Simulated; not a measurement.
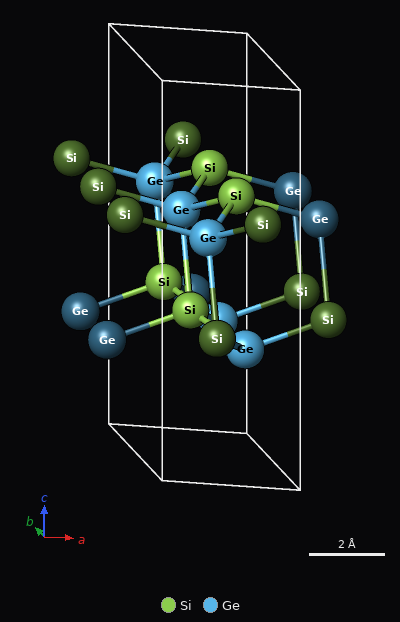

**Figure 1.** The structure as given in the input (ball-and-stick view of the 1 × 2 repeat of the cell, with the vacuum cut short, seen slightly off an axis; neighbours outside the cell are drawn fainter). Near neighbours in the crystal (not all of them lie inside the picture): Si has 4 Ge at 2.38 to 2.81 Å; Ge has 3 Si at 2.38 Å; Si has 3 Ge at 2.37 Å; Ge has 4 Si at 2.37 to 2.81 Å.

## Run report: GeSi, geometry relaxation (part 1 of 2)

System: GeSi (slab, 4 atoms in the cell).
Method: DFT PBE+D3(BJ), scalar-relativistic, plane waves, PAW, no spin polarisation.

The input holds or restrains some coordinates.

The input
```yaml
crystal:
  lattice:
    - [3.9205606331, 0.0, 0.0]
    - [-1.9602803165, 3.3953051054, 0.0]
    - [0.0, 0.0, 18.6764413549]
  atoms:
    - { symbol: Si, position: [0.3333333333, 0.6666666667, 0.2794824469] }
    - { symbol: Ge, position: [0.6666666667, 0.3333333333, 0.240945259] }
    - { symbol: Si, position: [0.6666666667, 0.6666666667, 0.4508190206] }
    - { symbol: Ge, position: [0.3333333333, 1.0, 0.412785459] }
basis:
  ecutwfc: 420
kpoints:
  mp_grid: { grid: [9, 9, 1] }
hamiltonian:
  xc: pbe
  dispersion: d3bj
scf:
  occupations: { method: gaussian, width: 0.1 }
output:
  forces: true
  eigenvalues: true
relax:
  adjacent_minimum: "off"
  f_tol: 0.003
  max_steps: 20
  constraints: [{ site: 1 }, { sites: [0, 2, 3], fix: xy }]
efield:
  axis: 3
  dipole_correction: true
  ramp_width: 0.04
```

Command:
```bash
dft run input.yaml --threads 1 --pin off --max-ram 3072MiB --backend cpu --events-out ev --progress --plain --runs-dir out
```

Log
```
Engine: dft, x86_64-unknown-linux-gnu
Pseudopotentials: kind: paw
Pseudopotential: Si, paw, valence charge 4, recommended cutoff 420 eV (normal), Si.paw
Pseudopotential: Ge, paw, valence charge 14, recommended cutoff 420 eV (normal), Ge.paw
Functional definition: PBE
  parameter kappa = 0.804
  parameter beta = 0.06672455060314922
  exchange = pbe_x(kappa = kappa, mu = beta*pi^2/3)
  correlation = pbe_c(beta = beta)
Crystal: 4 atoms, lattice volume = 248.611 Å³
Basis set: ecut = 420 eV, 4935 PW (Γ), exchange–correlation on 54×54×250 points (8 copies of the dense FFT grid, shifted against one another)
Bands: 22, of which v1, the nominal top of the filled ones, is band 18 counted from 1 (17 counted from 0)
Symmetry: 1 space group operations
Space group: P1 (ITA 1), of the structure as read, at distance tolerance 6.3e-5 Å
k-points: 41 of 81 (time reversal used)
Non-local potential: Si, projectors of the file, l = 0: 2, l = 1: 2, l = 2: 2
Non-local potential: Ge, projectors of the file, l = 0: 2, l = 1: 2, l = 2: 3, l = 3: 1
PAW form: soft (Blöchl's): semilocal exchange-correlation on the pseudo side does not see the compensation charge
PAW one-centre angular grid: Si, 110 points (default); XC on 64 Gauss nodes
PAW one-centre angular grid: Ge, 590 points (default); XC on 64 Gauss nodes
Initial density: superposition of atomic densities (neutral atoms: chi_scale 0, normalization atom), corrected by the library's trained network
Initial wavefunctions: pseudopotential atomic-orbital guess
Functional: x = pbe(κ = 0.804, μ = 0.2195149727645171), c = pbe(β = 0.06672455060314922)
SCF iter   1: F=—  HF=-9860.498024 eV  |F-HF|=—  |Δ(HF+E_count)|=         —  Δρ=1.79e-3  dr2=2.94e-2  ethr=1.77e-3  p=-0.018 e·Å  D=-1.29e-2 V/Å  ΔV_dip=0.24 eV  dr2_dipole=7.72e-3  V_vac-E_F(+/−)=4.79/4.55 eV  ⟨swp⟩=6.9  Hψ=4694  notcnv=0
efield: sawtooth ramp at fractional position 0.8259 (placed from the atoms, in the widest stretch of the axis that holds none; the zero of the levels goes with the place), width 0.0400; the density the first Hamiltonian is built on has a dipole p = -0.018 e·Å; the dipole correction subtracts the counter field D = -1.29e-2 V/Å, which shifts the + side's vacuum level by +0.24 eV against the − side's; the planar-averaged density in the ramp window peaks in size at 1.5e-5 e/Å³
preconditioner: auto → LDOS  [metal: Δε(μ)=0.058 eV  Ē_g=7.228 eV  σ=0.100 eV  W_gap=0.31  n_scr=40 (ndim 8)  ℏωp=9.4 eV  f_vac=0.586  D(μ)=0.68/eV (n_scr^D=4)  β→1.0]
SCF iter   2: F=—  HF=-9860.497750 eV  |F-HF|=—  |Δ(HF+E_count)|=   2.74e-4  Δρ=1.19e-3  dr2=2.43e-2  ethr=8.16e-5  p=-0.001 e·Å  D=-7.48e-4 V/Å  ΔV_dip=0.01 eV  dr2_dipole=8.06e-3  V_vac-E_F(+/−)=4.67/4.66 eV  ⟨swp⟩=3.0  Hψ=1908  notcnv=0
SCF iter   3: F=—  HF=-9860.494778 eV  |F-HF|=—  |Δ(HF+E_count)|=   2.97e-3  Δρ=2.54e-4  dr2=1.12e-3  ethr=6.76e-5  p=-0.010 e·Å  D=-7.02e-3 V/Å  ΔV_dip=0.13 eV  dr2_dipole=3.52e-4  V_vac-E_F(+/−)=4.75/4.62 eV  ⟨swp⟩=2.0  Hψ=1037  notcnv=0
SCF iter   4: F=—  HF=-9860.494724 eV  |F-HF|=—  |Δ(HF+E_count)|=   5.39e-5  Δρ=6.81e-5  dr2=1.94e-5  ethr=3.10e-6  p=-0.008 e·Å  D=-5.92e-3 V/Å  ΔV_dip=0.11 eV  dr2_dipole=5.55e-7  V_vac-E_F(+/−)=4.74/4.63 eV  ⟨swp⟩=2.0  Hψ=1069  notcnv=0
SCF iter   5: F=—  HF=-9860.494667 eV  |F-HF|=—  |Δ(HF+E_count)|=   5.73e-5  Δρ=2.31e-5  dr2=2.34e-6  ethr=5.39e-8  p=-0.008 e·Å  D=-5.84e-3 V/Å  ΔV_dip=0.11 eV  dr2_dipole=3.29e-8  V_vac-E_F(+/−)=4.74/4.63 eV  ⟨swp⟩=2.0  Hψ=1643  notcnv=0
SCF iter   6: F=—  HF=-9860.494667 eV  |F-HF|=—  |Δ(HF+E_count)|=   5.09e-7  Δρ=7.97e-6  dr2=2.63e-7  ethr=6.49e-9  p=-0.008 e·Å  D=-5.85e-3 V/Å  ΔV_dip=0.11 eV  dr2_dipole=1.41e-10  V_vac-E_F(+/−)=4.74/4.63 eV  ⟨swp⟩=2.0  Hψ=1641  notcnv=0
SCF iter   7: F=-9860.494668 eV  HF=-9860.494668 eV  |F-HF|=4.38e-8  |Δ(HF+E_count)|=   1.62e-7  Δρ=2.47e-6  dr2=1.87e-8  ethr=6.25e-10  p=-0.008 e·Å  D=-5.84e-3 V/Å  ΔV_dip=0.11 eV  dr2_dipole=1.77e-9  V_vac-E_F(+/−)=4.74/4.63 eV  ⟨swp⟩=7.0  Hψ=3941  notcnv=0
SCF 1 converged in 7 iterations: F = -9860.494668 eV  dr2 = 1.87e-8
  greatest PAW one-centre occupation: 0.998 electrons in one spin orbital (limit 2), on the Ge atom at site 1 (counted from 0), in its partial waves of l = 2
relax step   1: F+E_penalty+E_count = -9860.49466761 eV  Δ(F+E_penalty+E_count) = +0.000e0 eV  max|allowed force component| = 2.239e-1 eV/Å  Δτ_max = 0.0000 Å  (7 SCF iters, dr2 threshold 2.25e-7 eV, accepted)
Initial density: handed on by an earlier stage of this run
Initial wavefunctions: those handed on with the density
iter 1 solved again at ethr=6.68e-5 eV; its pass at ethr=3.10e-3 eV (dr2=2.40e-2 eV) is discarded
SCF iter   1: F=—  HF=-9860.517220 eV  |F-HF|=—  |Δ(HF+E_count)|=         —  Δρ=2.40e-3  dr2=2.34e-2  ethr=6.68e-5  p=-0.008 e·Å  D=-5.85e-3 V/Å  ΔV_dip=0.11 eV  dr2_dipole=2.73e-3  V_vac-E_F(+/−)=4.67/4.56 eV  ⟨swp⟩=1.9  Hψ=3652  notcnv=0
efield: sawtooth ramp at fractional position 0.8259 (handed on by an earlier solve), width 0.0400; the density the first Hamiltonian is built on has a dipole p = -0.008 e·Å; the dipole correction subtracts the counter field D = -5.85e-3 V/Å, which shifts the + side's vacuum level by +0.11 eV against the − side's; the planar-averaged density in the ramp window peaks in size at 1.4e-6 e/Å³
preconditioner: auto → LDOS  [metal: Δε(μ)=0.078 eV  Ē_g=7.255 eV  σ=0.100 eV  W_gap=0.41  n_scr=40 (ndim 8)  ℏωp=9.4 eV  f_vac=0.591  D(μ)=0.66/eV (n_scr^D=4)  β→1.0]
SCF iter   2: F=—  HF=-9860.520208 eV  |F-HF|=—  |Δ(HF+E_count)|=   2.99e-3  Δρ=1.46e-3  dr2=3.61e-2  ethr=6.51e-5  p=-0.001 e·Å  D=-3.95e-4 V/Å  ΔV_dip=0.01 eV  dr2_dipole=6.19e-3  V_vac-E_F(+/−)=4.59/4.58 eV  ⟨swp⟩=2.1  Hψ=1809  notcnv=0
SCF iter   3: F=—  HF=-9860.514463 eV  |F-HF|=—  |Δ(HF+E_count)|=   5.74e-3  Δρ=2.81e-4  dr2=3.78e-4  ethr=6.51e-5  p=-0.007 e·Å  D=-5.37e-3 V/Å  ΔV_dip=0.10 eV  dr2_dipole=3.62e-5  V_vac-E_F(+/−)=4.68/4.58 eV  ⟨swp⟩=2.0  Hψ=1090  notcnv=0
SCF iter   4: F=—  HF=-9860.514455 eV  |F-HF|=—  |Δ(HF+E_count)|=   7.63e-6  Δρ=5.39e-5  dr2=1.28e-5  ethr=1.05e-6  p=-0.007 e·Å  D=-5.44e-3 V/Å  ΔV_dip=0.10 eV  dr2_dipole=1.43e-6  V_vac-E_F(+/−)=4.68/4.58 eV  ⟨swp⟩=2.0  Hψ=1234  notcnv=0
iter 5 did not close the SCF: its close was put off until two iterations running show no level that it waits for move by more than its bar (scf_convergence_deferred on its scf_iter line)
SCF iter   5: F=-9860.514453 eV  HF=-9860.514454 eV  |F-HF|=8.98e-7  |Δ(HF+E_count)|=   1.93e-6  Δρ=1.34e-5  dr2=1.29e-6  ethr=8.71e-9  p=-0.007 e·Å  D=-5.35e-3 V/Å  ΔV_dip=0.10 eV  dr2_dipole=1.97e-7  V_vac-E_F(+/−)=4.68/4.58 eV  ⟨swp⟩=9.0  Hψ=4611  notcnv=0
SCF iter   6: F=-9860.514453 eV  HF=-9860.514454 eV  |F-HF|=1.40e-7  |Δ(HF+E_count)|=   1.28e-7  Δρ=4.89e-6  dr2=1.93e-7  ethr=3.58e-9  p=-0.007 e·Å  D=-5.41e-3 V/Å  ΔV_dip=0.10 eV  dr2_dipole=5.34e-8  V_vac-E_F(+/−)=4.68/4.58 eV  ⟨swp⟩=2.3  Hψ=3235  notcnv=0
SCF 2 converged in 6 iterations: F = -9860.514453 eV  dr2 = 1.93e-7
relax step   2: F+E_penalty+E_count = -9860.51445350 eV  Δ(F+E_penalty+E_count) = -1.979e-2 eV  max|allowed force component| = 3.023e-1 eV/Å  Δτ_max = 0.0809 Å  (6 SCF iters, dr2 threshold 3.13e-6 eV, accepted)
SCF iter   1: F=—  HF=-9860.541291 eV  |F-HF|=—  |Δ(HF+E_count)|=         —  Δρ=2.54e-3  dr2=2.49e-2  ethr=6.80e-4  p=-0.007 e·Å  D=-5.42e-3 V/Å  ΔV_dip=0.10 eV  dr2_dipole=2.40e-3  V_vac-E_F(+/−)=4.64/4.54 eV  ⟨swp⟩=4.0  Hψ=2570  notcnv=0
efield: sawtooth ramp at fractional position 0.8259 (handed on by an earlier solve), width 0.0400; the density the first Hamiltonian is built on has a dipole p = -0.007 e·Å; the dipole correction subtracts the counter field D = -5.42e-3 V/Å, which shifts the + side's vacuum level by +0.10 eV against the − side's; the planar-averaged density in the ramp window peaks in size at 1.2e-5 e/Å³
preconditioner: auto → LDOS  [insulator: Δε(μ)=0.151 eV  Ē_g=7.290 eV  σ=0.100 eV  W_gap=0.71  n_scr=40 (ndim 8)  ℏωp=9.4 eV  f_vac=0.595  D(μ)=0.47/eV (n_scr^D=2)  ε∞_Penn≈2.7  β→1.0]
SCF iter   2: F=—  HF=-9860.545174 eV  |F-HF|=—  |Δ(HF+E_count)|=   3.88e-3  Δρ=1.60e-3  dr2=4.61e-2  ethr=6.91e-5  p=0.001 e·Å  D=1.02e-3 V/Å  ΔV_dip=-0.02 eV  dr2_dipole=9.00e-3  V_vac-E_F(+/−)=4.53/4.55 eV  ⟨swp⟩=2.0  Hψ=2134  notcnv=0
SCF iter   3: F=—  HF=-9860.538228 eV  |F-HF|=—  |Δ(HF+E_count)|=   6.95e-3  Δρ=3.14e-4  dr2=5.86e-4  ethr=6.91e-5  p=-0.008 e·Å  D=-5.73e-3 V/Å  ΔV_dip=0.11 eV  dr2_dipole=1.23e-4  V_vac-E_F(+/−)=4.65/4.54 eV  ⟨swp⟩=2.0  Hψ=1182  notcnv=0
SCF iter   4: F=—  HF=-9860.538142 eV  |F-HF|=—  |Δ(HF+E_count)|=   8.51e-5  Δρ=6.46e-5  dr2=2.75e-5  ethr=1.63e-6  p=-0.007 e·Å  D=-5.26e-3 V/Å  ΔV_dip=0.10 eV  dr2_dipole=4.90e-6  V_vac-E_F(+/−)=4.64/4.54 eV  ⟨swp⟩=2.0  Hψ=1212  notcnv=0
iter 5 did not close the SCF: its close was put off until two iterations running show no level that it waits for move by more than its bar (scf_convergence_deferred on its scf_iter line)
SCF iter   5: F=-9860.538134 eV  HF=-9860.538138 eV  |F-HF|=4.22e-6  |Δ(HF+E_count)|=   4.40e-6  Δρ=1.64e-5  dr2=3.58e-6  ethr=1.59e-8  p=-0.008 e·Å  D=-5.52e-3 V/Å  ΔV_dip=0.10 eV  dr2_dipole=1.29e-6  V_vac-E_F(+/−)=4.64/4.54 eV  ⟨swp⟩=8.5  Hψ=4632  notcnv=0
SCF iter   6: F=-9860.538138 eV  HF=-9860.538138 eV  |F-HF|=1.77e-8  |Δ(HF+E_count)|=   1.24e-7  Δρ=5.52e-6  dr2=1.07e-7  ethr=9.95e-9  p=-0.007 e·Å  D=-5.44e-3 V/Å  ΔV_dip=0.10 eV  dr2_dipole=2.12e-9  V_vac-E_F(+/−)=4.64/4.54 eV  ⟨swp⟩=3.0  Hψ=3061  notcnv=0
SCF 3 converged in 6 iterations: F = -9860.538138 eV  dr2 = 1.07e-7
relax step   3: F+E_penalty+E_count = -9860.53813799 eV  Δ(F+E_penalty+E_count) = -2.368e-2 eV  max|allowed force component| = 2.627e-1 eV/Å  Δτ_max = 0.0866 Å  (6 SCF iters, dr2 threshold 5.71e-6 eV, accepted)
iter 1 solved again at ethr=5.52e-4 eV; its pass at ethr=3.10e-3 eV (dr2=1.99e-1 eV) is discarded
SCF iter   1: F=—  HF=-9860.446428 eV  |F-HF|=—  |Δ(HF+E_count)|=         —  Δρ=6.92e-3  dr2=2.09e-1  ethr=5.52e-4  p=-0.007 e·Å  D=-5.43e-3 V/Å  ΔV_dip=0.10 eV  dr2_dipole=9.96e-5  V_vac-E_F(+/−)=4.66/4.56 eV  ⟨swp⟩=1.0  Hψ=4500  notcnv=0
efield: sawtooth ramp at fractional position 0.8259 (handed on by an earlier solve), width 0.0400; the density the first Hamiltonian is built on has a dipole p = -0.007 e·Å; the dipole correction subtracts the counter field D = -5.43e-3 V/Å, which shifts the + side's vacuum level by +0.10 eV against the − side's; the planar-averaged density in the ramp window peaks in size at 2.2e-6 e/Å³
preconditioner: auto → LDOS  [insulator: Δε(μ)=0.185 eV  Ē_g=7.290 eV  σ=0.100 eV  W_gap=0.58  n_scr=40 (ndim 8)  ℏωp=9.4 eV  f_vac=0.600  D(μ)=0.40/eV (n_scr^D=2)  ε∞_Penn≈2.7  β→1.0]
SCF iter   2: F=—  HF=-9860.492320 eV  |F-HF|=—  |Δ(HF+E_count)|=   4.59e-2  Δρ=5.45e-3  dr2=3.99e-1  ethr=5.52e-4  p=-0.011 e·Å  D=-7.79e-3 V/Å  ΔV_dip=0.15 eV  dr2_dipole=3.37e-4  V_vac-E_F(+/−)=4.39/4.24 eV  ⟨swp⟩=3.4  Hψ=1780  notcnv=0
SCF iter   3: F=—  HF=-9860.409606 eV  |F-HF|=—  |Δ(HF+E_count)|=   8.27e-2  Δρ=7.56e-4  dr2=1.13e-3  ethr=5.52e-4  p=-0.010 e·Å  D=-7.23e-3 V/Å  ΔV_dip=0.14 eV  dr2_dipole=3.90e-5  V_vac-E_F(+/−)=4.62/4.48 eV  ⟨swp⟩=3.0  Hψ=1618  notcnv=0
SCF iter   4: F=—  HF=-9860.409573 eV  |F-HF|=—  |Δ(HF+E_count)|=   3.37e-5  Δρ=2.31e-4  dr2=3.02e-4  ethr=3.14e-6  p=-0.011 e·Å  D=-7.89e-3 V/Å  ΔV_dip=0.15 eV  dr2_dipole=7.85e-5  V_vac-E_F(+/−)=4.61/4.46 eV  ⟨swp⟩=2.9  Hψ=1784  notcnv=0
SCF iter   5: F=—  HF=-9860.409551 eV  |F-HF|=—  |Δ(HF+E_count)|=   2.11e-5  Δρ=6.38e-5  dr2=8.38e-5  ethr=8.39e-7  p=-0.009 e·Å  D=-6.91e-3 V/Å  ΔV_dip=0.13 eV  dr2_dipole=3.58e-5  V_vac-E_F(+/−)=4.61/4.48 eV  ⟨swp⟩=3.0  Hψ=1651  notcnv=0
SCF iter   6: F=-9860.409547 eV  HF=-9860.409547 eV  |F-HF|=9.81e-8  |Δ(HF+E_count)|=   4.47e-6  Δρ=2.05e-5  dr2=1.03e-6  ethr=1.45e-7  p=-0.010 e·Å  D=-7.32e-3 V/Å  ΔV_dip=0.14 eV  dr2_dipole=9.51e-8  V_vac-E_F(+/−)=4.61/4.47 eV  ⟨swp⟩=7.0  Hψ=3773  notcnv=0
SCF 4 converged in 6 iterations: F = -9860.409547 eV  dr2 = 1.03e-6
relax step   4: F+E_penalty+E_count = -9860.40954711 eV  Δ(F+E_penalty+E_count) = +1.286e-1 eV  max|allowed force component| = 1.250e0 eV/Å  Δτ_max = 0.1936 Å  (6 SCF iters, dr2 threshold 5.22e-5 eV, rejected (line search))
iter 1 solved again at ethr=4.06e-4 eV; its pass at ethr=3.10e-3 eV (dr2=1.46e-1 eV) is discarded
SCF iter   1: F=—  HF=-9860.576460 eV  |F-HF|=—  |Δ(HF+E_count)|=         —  Δρ=5.96e-3  dr2=1.43e-1  ethr=4.06e-4  p=-0.010 e·Å  D=-7.33e-3 V/Å  ΔV_dip=0.14 eV  dr2_dipole=6.55e-4  V_vac-E_F(+/−)=4.66/4.53 eV  ⟨swp⟩=1.0  Hψ=4146  notcnv=0
efield: sawtooth ramp at fractional position 0.8259 (handed on by an earlier solve), width 0.0400; the density the first Hamiltonian is built on has a dipole p = -0.010 e·Å; the dipole correction subtracts the counter field D = -7.33e-3 V/Å, which shifts the + side's vacuum level by +0.14 eV against the − side's; the planar-averaged density in the ramp window peaks in size at 1.2e-5 e/Å³
preconditioner: auto → LDOS  [insulator: Δε(μ)=0.179 eV  Ē_g=7.241 eV  σ=0.100 eV  W_gap=0.79  n_scr=40 (ndim 8)  ℏωp=9.4 eV  f_vac=0.592  D(μ)=0.40/eV (n_scr^D=2)  ε∞_Penn≈2.7  β→1.0]
SCF iter   2: F=—  HF=-9860.596693 eV  |F-HF|=—  |Δ(HF+E_count)|=   2.02e-2  Δρ=4.13e-3  dr2=2.27e-1  ethr=3.98e-4  p=-0.011 e·Å  D=-7.68e-3 V/Å  ΔV_dip=0.14 eV  dr2_dipole=2.90e-3  V_vac-E_F(+/−)=4.82/4.67 eV  ⟨swp⟩=3.0  Hψ=1967  notcnv=0
SCF iter   3: F=—  HF=-9860.550751 eV  |F-HF|=—  |Δ(HF+E_count)|=   4.59e-2  Δρ=6.66e-4  dr2=1.80e-3  ethr=3.98e-4  p=-0.007 e·Å  D=-5.38e-3 V/Å  ΔV_dip=0.10 eV  dr2_dipole=2.02e-5  V_vac-E_F(+/−)=4.65/4.55 eV  ⟨swp⟩=3.0  Hψ=1444  notcnv=0
SCF iter   4: F=—  HF=-9860.550644 eV  |F-HF|=—  |Δ(HF+E_count)|=   1.07e-4  Δρ=1.45e-4  dr2=6.82e-5  ethr=5.00e-6  p=-0.008 e·Å  D=-5.48e-3 V/Å  ΔV_dip=0.10 eV  dr2_dipole=1.91e-6  V_vac-E_F(+/−)=4.66/4.56 eV  ⟨swp⟩=3.0  Hψ=1898  notcnv=0
SCF iter   5: F=—  HF=-9860.550598 eV  |F-HF|=—  |Δ(HF+E_count)|=   4.58e-5  Δρ=3.00e-5  dr2=7.65e-6  ethr=1.90e-7  p=-0.008 e·Å  D=-5.55e-3 V/Å  ΔV_dip=0.10 eV  dr2_dipole=2.82e-6  V_vac-E_F(+/−)=4.66/4.56 eV  ⟨swp⟩=2.0  Hψ=1436  notcnv=0
SCF iter   6: F=—  HF=-9860.550598 eV  |F-HF|=—  |Δ(HF+E_count)|=   1.44e-7  Δρ=1.12e-5  dr2=9.05e-7  ethr=2.12e-8  p=-0.007 e·Å  D=-5.41e-3 V/Å  ΔV_dip=0.10 eV  dr2_dipole=3.20e-7  V_vac-E_F(+/−)=4.66/4.56 eV  ⟨swp⟩=2.0  Hψ=1378  notcnv=0
SCF iter   7: F=-9860.550599 eV  HF=-9860.550599 eV  |F-HF|=9.67e-9  |Δ(HF+E_count)|=   1.97e-7  Δρ=4.00e-6  dr2=4.77e-8  ethr=2.78e-10  p=-0.007 e·Å  D=-5.43e-3 V/Å  ΔV_dip=0.10 eV  dr2_dipole=6.98e-9  V_vac-E_F(+/−)=4.66/4.56 eV  ⟨swp⟩=5.4  Hψ=4485  notcnv=0
SCF 5 converged in 7 iterations: F = -9860.550599 eV  dr2 = 4.77e-8
relax step   5: F+E_penalty+E_count = -9860.55059862 eV  Δ(F+E_penalty+E_count) = -1.246e-2 eV  max|allowed force component| = 7.986e-2 eV/Å  Δτ_max = 0.0693 Å  (7 SCF iters, dr2 threshold 1.00e-7 eV, accepted)
```

Time and hardware: the PBE+D3(BJ) relaxation behind this (4 atoms in its input) took 96 s (wall time) on one thread of Intel Xeon Platinum 8488C (Sapphire Rapids). The host was shared, and the program was a development build.
